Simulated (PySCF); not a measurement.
# B9H9Se: NMR shieldings, spin-spin couplings, relativistic core levels

What do calculations give for the NMR shieldings, spin-spin couplings, relativistic core levels of B9H9Se?

Programs: PySCF 2.14.0, with routines of our own; each step states its level. All values are computed. Atoms count from 0.

## Step 1: The system as given

19 atoms, charge 0, multiplicity 1; geometry from: GFN2-xTB.

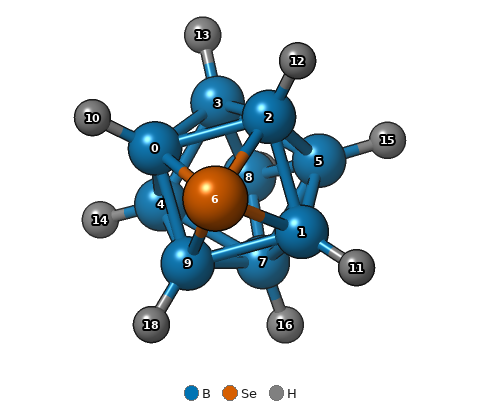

The starting geometry (boron blue, selenium orange, hydrogen grey).

## Step 2: NMR shieldings: PBE/pcJ-1 Se:dyall-v2z, spin–orbit

The job: settings as JSON, then the geometry in Å.

```
{"job": {"kind": "hnmr", "xc": "PBE", "basis": {"default": "pcJ-1", "Se": "dyall-v2z"}, "rel": "so"}, "charge": 0, "multiplicity": 1}
B      0.195060     0.679260    -1.428240
B     -0.247530     0.980500     1.231520
B      1.311020     0.897720     0.115870
B      1.097690    -0.632740    -0.703520
B     -0.754000    -0.727210    -1.000380
B      0.791730    -0.423950     1.137080
Se    -0.076780     2.373990    -0.281870
B     -1.059950    -0.518700     0.840760
B      0.051960    -1.642010     0.194370
B     -1.365040     0.760840    -0.312160
H      0.356150     1.017120    -2.546090
H     -0.438230     1.560060     2.240090
H      2.366390     1.411020     0.232670
H      1.997120    -1.126560    -1.284070
H     -1.374410    -1.298220    -1.824360
H      1.439160    -0.748780     2.066170
H     -1.930220    -0.919950     1.527480
H      0.089960    -2.805880     0.332650
H     -2.450080     1.163480    -0.537970
```

With the program's defaults for keys left out, this is: PBE/pcJ-1 Se:dyall-v2z GIAO NMR shielding, X2C with spin-orbit coupling, screened-nuclear two-electron part, Gaussian nuclei, gas phase.

Started as:

```console
> OMP_NUM_THREADS=1 python heavy_run.py task.json out
```

The driver reads the jobs from task.json and runs them one after another.

Standard output:

```text
spin-free SCF
coarse grid: 76200 points
cycle   1  E = -2658.1941856335  dE =  1.972e+00  |g| = 9.788e-01  |ddm| = 4.377e+00
cycle   2  E = -2655.0347523434  dE =  3.159e+00  |g| = 3.301e+00  |ddm| = 7.614e+00
cycle   3  E = -2658.4028870195  dE = -3.368e+00  |g| = 5.097e-01  |ddm| = 7.032e+00
cycle   4  E = -2658.4079816721  dE = -5.095e-03  |g| = 4.738e-01  |ddm| = 9.981e-01
cycle   5  E = -2658.4764144915  dE = -6.843e-02  |g| = 2.555e-02  |ddm| = 5.321e-01
cycle   6  E = -2658.4765313048  dE = -1.168e-04  |g| = 1.812e-02  |ddm| = 6.473e-02
cycle   7  E = -2658.4766341953  dE = -1.029e-04  |g| = 4.522e-03  |ddm| = 2.666e-02
cycle   8  E = -2658.4766381547  dE = -3.959e-06  |g| = 1.183e-03  |ddm| = 5.759e-03
final grid: 162296 points
cycle   9  E = -2658.4768750524  dE =  1.596e-06  |g| = 2.813e-03  |ddm| = 8.386e-03
cycle  10  E = -2658.4768576845  dE =  1.737e-05  |g| = 7.757e-03  |ddm| = 1.322e-02
cycle  11  E = -2658.4768771802  dE = -1.950e-05  |g| = 8.732e-04  |ddm| = 1.032e-02
cycle  12  E = -2658.4768772448  dE = -6.459e-08  |g| = 4.729e-04  |ddm| = 1.194e-03
cycle  13  E = -2658.4768772953  dE = -5.050e-08  |g| = 2.291e-04  |ddm| = 7.106e-04
cycle  14  E = -2658.4768773083  dE = -1.298e-08  |g| = 1.287e-05  |ddm| = 2.369e-04
cycle  15  E = -2658.4768773083  dE = -4.911e-11  |g| = 4.248e-06  |ddm| = 1.873e-05
converged SCF energy = -2658.4768773083
two-component SCF
cycle   1  E = -2658.4214585724  dE = -2.658e+03  |FDS-SDF| = 1.947e+01
cycle   2  E = -2658.5413783614  dE = -1.199e-01  |FDS-SDF| = 6.776e-03
cycle   3  E = -2658.5413777786  dE =  5.828e-07  |FDS-SDF| = 3.068e-03
cycle   4  E = -2658.5413760021  dE =  1.776e-06  |FDS-SDF| = 3.517e-03
cycle   5  E = -2658.5413781957  dE = -2.194e-06  |FDS-SDF| = 1.131e-03
cycle   6  E = -2658.5413786289  dE = -4.332e-07  |FDS-SDF| = 1.167e-04
cycle   7  E = -2658.5413786317  dE = -2.809e-09  |FDS-SDF| = 5.833e-05
converged, E = -2658.5413786317

Field gradients (au) and densities at the nuclei (bohr^-3)
atom        Vxx        Vyy        Vzz        centre      nuclear mean
  0 B      0.0717     0.1356    -0.2073         71.003         71.002
  1 B      0.0715     0.1358    -0.2073         71.003         71.002
  2 B      0.0711     0.1361    -0.2072         71.003         71.002
  3 B     -0.0103    -0.1277     0.1380         70.952         70.952
  4 B     -0.0110    -0.1276     0.1386         70.952         70.952
  5 B     -0.0102    -0.1280     0.1381         70.953         70.952
  6 Se    -0.2267    -0.2380     0.4646      36635.623      36587.231
  7 B     -0.0107    -0.1275     0.1382         70.952         70.952
  8 B      0.0890     0.0894    -0.1784         71.036         71.035
  9 B      0.0716     0.1358    -0.2074         71.003         71.003
 10 H     -0.1129    -0.1172     0.2301          0.463          0.463
 11 H     -0.1130    -0.1172     0.2302          0.463          0.463
 12 H     -0.1126    -0.1169     0.2295          0.463          0.463
 13 H     -0.1129    -0.1202     0.2331          0.463          0.463
 14 H     -0.1128    -0.1203     0.2331          0.463          0.463
 15 H     -0.1133    -0.1207     0.2340          0.463          0.463
 16 H     -0.1129    -0.1202     0.2331          0.463          0.463
 17 H     -0.1201    -0.1201     0.2402          0.467          0.467
 18 H     -0.1128    -0.1170     0.2298          0.463          0.463
without picture change
  6 Se                           0.4784                     58411.842

Core orbital energies (eV)
atom   shell        mean    spread
  6 Se 1s       -12491.771   0.000
  6 Se 2s        -1606.795   0.000
  6 Se 3s         -214.670   0.000
  6 Se 4s          -20.776   0.000
  6 Se 2p1/2     -1441.299   0.000
  6 Se 2p3/2     -1399.986   0.005
  6 Se 3p1/2      -158.155   0.000
  6 Se 3p3/2      -152.314   0.033
  6 Se 3d3/2       -55.000   0.044
  6 Se 3d5/2       -54.141   0.058

vertical triplet (scalar unrestricted SCF): 4.248 eV

Shielding tensors (ppm)
atom      isotropic    diamagn.    paramagn.     s11        s22        s33       span
  0 B       109.91      194.62      -84.71      85.47      97.93     146.33      60.86
  1 B       109.92      194.59      -84.67      85.51      97.97     146.28      60.76
  2 B       109.92      194.62      -84.70      85.55      98.04     146.17      60.62
  3 B       121.68      192.90      -71.22      88.94     128.68     147.40      58.46
  4 B       121.62      192.90      -71.28      88.79     128.59     147.48      58.69
  5 B       121.66      192.87      -71.21      88.85     128.74     147.38      58.52
  6 Se     2137.36     2885.59     -748.23    1929.73    1933.43    2548.92     619.19
  7 B       121.68      192.90      -71.22      88.95     128.64     147.46      58.51
  8 B        10.44      189.67     -179.24     -26.02      28.59      28.74      54.77
  9 B       109.84      194.63      -84.79      85.36      97.93     146.23      60.87
 10 H        28.86       29.60       -0.74      22.14      25.61      38.81      16.67
 11 H        28.86       29.59       -0.73      22.14      25.61      38.82      16.68
 12 H        28.85       29.58       -0.73      22.13      25.61      38.81      16.68
 13 H        29.42       28.39        1.04      23.51      25.78      38.97      15.46
 14 H        29.43       28.39        1.04      23.52      25.79      38.97      15.45
 15 H        29.43       28.40        1.03      23.53      25.79      38.99      15.46
 16 H        29.42       28.38        1.04      23.51      25.78      38.97      15.46
 17 H        21.82       29.42       -7.60      20.70      20.71      24.06       3.36
 18 H        28.85       29.59       -0.74      22.14      25.61      38.79      16.66
```

Run time: 7.1 min. Hardware: 1 thread of AMD EPYC 7R43, shared host; peak memory 2.3 GiB.

Key values:

| quantity | value |
| --- | --- |
| energy from spin-orbit coupling | -0.0645 Eh |

## Step 3: Spin-spin couplings: PBE/pcJ-1 Se:dyall-v2z, spin–orbit

Settings changed since step 2:

```diff
@@ -1,2 +1,2 @@
-{"job": {"kind": "hnmr", "xc": "PBE", "basis": {"default": "pcJ-1", "Se": "dyall-v2z"}, "rel": "so"}, "charge": 0, "multiplicity": 1}
+{"job": {"kind": "hj", "xc": "PBE", "basis": {"default": "pcJ-1", "Se": "dyall-v2z"}, "rel": "so", "atoms": [6]}, "charge": 0, "multiplicity": 1}
 B      0.195060     0.679260    -1.428240
```

Method: PBE/pcJ-1 Se:dyall-v2z indirect spin-spin coupling, X2C with spin-orbit coupling, screened-nuclear two-electron part, Gaussian nuclei, gas phase.

Standard output:

```text
spin-free SCF
coarse grid: 76200 points
cycle   1  E = -2658.1941856335  dE =  1.972e+00  |g| = 9.788e-01  |ddm| = 4.377e+00
cycle   2  E = -2655.0347523434  dE =  3.159e+00  |g| = 3.301e+00  |ddm| = 7.614e+00
cycle   3  E = -2658.4028870195  dE = -3.368e+00  |g| = 5.097e-01  |ddm| = 7.032e+00
cycle   4  E = -2658.4079816721  dE = -5.095e-03  |g| = 4.738e-01  |ddm| = 9.981e-01
cycle   5  E = -2658.4764144915  dE = -6.843e-02  |g| = 2.555e-02  |ddm| = 5.321e-01
cycle   6  E = -2658.4765313048  dE = -1.168e-04  |g| = 1.812e-02  |ddm| = 6.473e-02
cycle   7  E = -2658.4766341953  dE = -1.029e-04  |g| = 4.522e-03  |ddm| = 2.666e-02
cycle   8  E = -2658.4766381547  dE = -3.959e-06  |g| = 1.183e-03  |ddm| = 5.759e-03
final grid: 162296 points
cycle   9  E = -2658.4768750524  dE =  1.596e-06  |g| = 2.813e-03  |ddm| = 8.386e-03
cycle  10  E = -2658.4768576845  dE =  1.737e-05  |g| = 7.757e-03  |ddm| = 1.322e-02
cycle  11  E = -2658.4768771802  dE = -1.950e-05  |g| = 8.732e-04  |ddm| = 1.032e-02
cycle  12  E = -2658.4768772448  dE = -6.459e-08  |g| = 4.729e-04  |ddm| = 1.194e-03
cycle  13  E = -2658.4768772953  dE = -5.050e-08  |g| = 2.291e-04  |ddm| = 7.106e-04
cycle  14  E = -2658.4768773083  dE = -1.298e-08  |g| = 1.287e-05  |ddm| = 2.369e-04
cycle  15  E = -2658.4768773083  dE = -4.911e-11  |g| = 4.248e-06  |ddm| = 1.873e-05
converged SCF energy = -2658.4768773083
two-component SCF
cycle   1  E = -2658.4214585724  dE = -2.658e+03  |FDS-SDF| = 1.947e+01
cycle   2  E = -2658.5413783614  dE = -1.199e-01  |FDS-SDF| = 6.776e-03
cycle   3  E = -2658.5413777786  dE =  5.828e-07  |FDS-SDF| = 3.068e-03
cycle   4  E = -2658.5413760021  dE =  1.776e-06  |FDS-SDF| = 3.517e-03
cycle   5  E = -2658.5413781957  dE = -2.194e-06  |FDS-SDF| = 1.131e-03
cycle   6  E = -2658.5413786289  dE = -4.332e-07  |FDS-SDF| = 1.167e-04
cycle   7  E = -2658.5413786317  dE = -2.809e-09  |FDS-SDF| = 5.833e-05
converged, E = -2658.5413786317

Indirect spin-spin couplings
  i        j     bonds      J/Hz   K/1e19 T2/J   anisotropy/Hz
  6  77Se   0  11B    1      -56.14      -76.02        37.3
  6  77Se   1  11B    1      -56.11      -75.98        37.2
  6  77Se   2  11B    1      -56.11      -75.98        37.1
  6  77Se   3  11B    2      -11.20      -15.17        14.0
  6  77Se   4  11B    2      -11.15      -15.10        14.1
  6  77Se   5  11B    2      -11.16      -15.12        14.0
  6  77Se   7  11B    2      -11.20      -15.17        14.1
  6  77Se   8  11B    3        3.75        5.08        43.4
  6  77Se   9  11B    1      -56.10      -75.97        37.2
  6  77Se  10   1H    2       23.17       10.07       -18.4
  6  77Se  11   1H    2       23.16       10.06       -18.4
  6  77Se  12   1H    2       23.18       10.07       -18.4
  6  77Se  13   1H    3        7.62        3.31         5.7
  6  77Se  14   1H    3        7.60        3.30         5.7
  6  77Se  15   1H    3        7.58        3.29         5.7
  6  77Se  16   1H    3        7.62        3.31         5.7
  6  77Se  17   1H    4        8.06        3.50        24.1
  6  77Se  18   1H    2       23.20       10.08       -18.4
```

It took 4.2 min on 1 thread of AMD EPYC 7R43, shared host; peak memory 2.1 GiB.

In short:

| quantity | value |
| --- | --- |
| energy from spin-orbit coupling | -0.0645 Eh |

## Step 4: Relativistic core levels: PBE/pcJ-1 Se:dyall-v2z, spin–orbit

Settings changed since step 3:

```diff
@@ -1,2 +1,2 @@
-{"job": {"kind": "hj", "xc": "PBE", "basis": {"default": "pcJ-1", "Se": "dyall-v2z"}, "rel": "so", "atoms": [6]}, "charge": 0, "multiplicity": 1}
+{"job": {"kind": "hxps", "xc": "PBE", "basis": {"default": "pcJ-1", "Se": "dyall-v2z"}, "rel": "so", "holes": [[6, "3d"]]}, "charge": 0, "multiplicity": 1}
 B      0.195060     0.679260    -1.428240
```

With the program's defaults for keys left out, this is: PBE/pcJ-1 Se:dyall-v2z core ionisation, delta-SCF with one localised hole, X2C with spin-orbit coupling, screened-nuclear two-electron part, Gaussian nuclei, gas phase.

Standard output:

```text
spin-free SCF
coarse grid: 76200 points
cycle   1  E = -2658.1941856335  dE =  1.972e+00  |g| = 9.788e-01  |ddm| = 4.377e+00
cycle   2  E = -2655.0347523434  dE =  3.159e+00  |g| = 3.301e+00  |ddm| = 7.614e+00
cycle   3  E = -2658.4028870195  dE = -3.368e+00  |g| = 5.097e-01  |ddm| = 7.032e+00
cycle   4  E = -2658.4079816721  dE = -5.095e-03  |g| = 4.738e-01  |ddm| = 9.981e-01
cycle   5  E = -2658.4764144915  dE = -6.843e-02  |g| = 2.555e-02  |ddm| = 5.321e-01
cycle   6  E = -2658.4765313048  dE = -1.168e-04  |g| = 1.812e-02  |ddm| = 6.473e-02
cycle   7  E = -2658.4766341953  dE = -1.029e-04  |g| = 4.522e-03  |ddm| = 2.666e-02
cycle   8  E = -2658.4766381547  dE = -3.959e-06  |g| = 1.183e-03  |ddm| = 5.759e-03
final grid: 162296 points
cycle   9  E = -2658.4768750524  dE =  1.596e-06  |g| = 2.813e-03  |ddm| = 8.386e-03
cycle  10  E = -2658.4768576845  dE =  1.737e-05  |g| = 7.757e-03  |ddm| = 1.322e-02
cycle  11  E = -2658.4768771802  dE = -1.950e-05  |g| = 8.732e-04  |ddm| = 1.032e-02
cycle  12  E = -2658.4768772448  dE = -6.459e-08  |g| = 4.729e-04  |ddm| = 1.194e-03
cycle  13  E = -2658.4768772953  dE = -5.050e-08  |g| = 2.291e-04  |ddm| = 7.106e-04
cycle  14  E = -2658.4768773083  dE = -1.298e-08  |g| = 1.287e-05  |ddm| = 2.369e-04
cycle  15  E = -2658.4768773083  dE = -4.911e-11  |g| = 4.248e-06  |ddm| = 1.873e-05
converged SCF energy = -2658.4768773083
two-component SCF
cycle   1  E = -2658.4214585724  dE = -2.658e+03  |FDS-SDF| = 1.947e+01
cycle   2  E = -2658.5413783614  dE = -1.199e-01  |FDS-SDF| = 6.776e-03
cycle   3  E = -2658.5413777786  dE =  5.828e-07  |FDS-SDF| = 3.068e-03
cycle   4  E = -2658.5413760021  dE =  1.776e-06  |FDS-SDF| = 3.517e-03
cycle   5  E = -2658.5413781957  dE = -2.194e-06  |FDS-SDF| = 1.131e-03
cycle   6  E = -2658.5413786289  dE = -4.332e-07  |FDS-SDF| = 1.167e-04
cycle   7  E = -2658.5413786317  dE = -2.809e-09  |FDS-SDF| = 5.833e-05
converged, E = -2658.5413786317

Field gradients (au) and densities at the nuclei (bohr^-3)
atom        Vxx        Vyy        Vzz        centre      nuclear mean
  0 B      0.0717     0.1356    -0.2073         71.003         71.002
  1 B      0.0715     0.1358    -0.2073         71.003         71.002
  2 B      0.0711     0.1361    -0.2072         71.003         71.002
  3 B     -0.0103    -0.1277     0.1380         70.952         70.952
  4 B     -0.0110    -0.1276     0.1386         70.952         70.952
  5 B     -0.0102    -0.1280     0.1381         70.953         70.952
  6 Se    -0.2267    -0.2380     0.4646      36635.623      36587.231
  7 B     -0.0107    -0.1275     0.1382         70.952         70.952
  8 B      0.0890     0.0894    -0.1784         71.036         71.035
  9 B      0.0716     0.1358    -0.2074         71.003         71.003
 10 H     -0.1129    -0.1172     0.2301          0.463          0.463
 11 H     -0.1130    -0.1172     0.2302          0.463          0.463
 12 H     -0.1126    -0.1169     0.2295          0.463          0.463
 13 H     -0.1129    -0.1202     0.2331          0.463          0.463
 14 H     -0.1128    -0.1203     0.2331          0.463          0.463
 15 H     -0.1133    -0.1207     0.2340          0.463          0.463
 16 H     -0.1129    -0.1202     0.2331          0.463          0.463
 17 H     -0.1201    -0.1201     0.2402          0.467          0.467
 18 H     -0.1128    -0.1170     0.2298          0.463          0.463
without picture change
  6 Se                           0.4784                     58411.842

Core orbital energies (eV)
atom   shell        mean    spread
  6 Se 1s       -12491.771   0.000
  6 Se 2s        -1606.795   0.000
  6 Se 3s         -214.670   0.000
  6 Se 4s          -20.776   0.000
  6 Se 2p1/2     -1441.299   0.000
  6 Se 2p3/2     -1399.986   0.005
  6 Se 3p1/2      -158.155   0.000
  6 Se 3p3/2      -152.314   0.033
  6 Se 3d3/2       -55.000   0.044
  6 Se 3d5/2       -54.141   0.058

hole in 3d5/2 of atom 6
cycle   1  E = -2655.8382260179  dE = -2.656e+03  |FDS-SDF| = 2.109e+00
cycle   2  E = -2653.3638074811  dE =  2.474e+00  |FDS-SDF| = 4.073e+00
cycle   3  E = -2655.5249600214  dE = -2.161e+00  |FDS-SDF| = 1.457e+00
cycle   4  E = -2656.1673844134  dE = -6.424e-01  |FDS-SDF| = 4.379e-01
cycle   5  E = -2656.2115468205  dE = -4.416e-02  |FDS-SDF| = 1.281e-01
cycle   6  E = -2656.2164790559  dE = -4.932e-03  |FDS-SDF| = 2.581e-02
cycle   7  E = -2656.2166044545  dE = -1.254e-04  |FDS-SDF| = 1.735e-02
cycle   8  E = -2656.2166870124  dE = -8.256e-05  |FDS-SDF| = 3.363e-03
cycle   9  E = -2656.2166899586  dE = -2.946e-06  |FDS-SDF| = 8.868e-04
cycle  10  E = -2656.2166902036  dE = -2.450e-07  |FDS-SDF| = 2.599e-04
cycle  11  E = -2656.2166902179  dE = -1.426e-08  |FDS-SDF| = 9.391e-05
converged, E = -2656.2166902179

Core binding energies (eV)
atom   line    delta-SCF   -orbital   splitting
  6 Se 3d5/2      63.243      54.14      0.86
```

Run time: 4.3 min. Hardware: 1 thread of AMD EPYC 7R43, shared host; peak memory 2.2 GiB.

In short:

| quantity | value |
| --- | --- |
| energy from spin-orbit coupling | -0.0645 Eh |

## Step 5: Summary of results

```
                                                                    quantity                                                                                                    value
energy from spin-orbit coupling (step 2, PBE/pcJ-1 Se:dyall-v2z, spin–orbit)                                                                                               -0.0645 Eh
                     shieldings (step 2, PBE/pcJ-1 Se:dyall-v2z, spin–orbit)  B0 109.9, B1 109.9, B2 109.9, B3 121.7, B4 121.6, B5 121.7, Se6 2137.4, B7 121.7, B8 10.4, B9 109.8 ppm
energy from spin-orbit coupling (step 3, PBE/pcJ-1 Se:dyall-v2z, spin–orbit)                                                                                               -0.0645 Eh
       largest reduced coupling (step 3, PBE/pcJ-1 Se:dyall-v2z, spin–orbit)                                                                  Se6–B0: J = -56.1 Hz, K = -76·10¹⁹ T²/J
       Se6 3d5/2 binding energy (step 4, PBE/pcJ-1 Se:dyall-v2z, spin–orbit)                                                                                   63.2 eV, 3d3/2 64.1 eV
energy from spin-orbit coupling (step 4, PBE/pcJ-1 Se:dyall-v2z, spin–orbit)                                                                                               -0.0645 Eh
```

In step 2, Se6 has the widest tensor, 619 ppm.
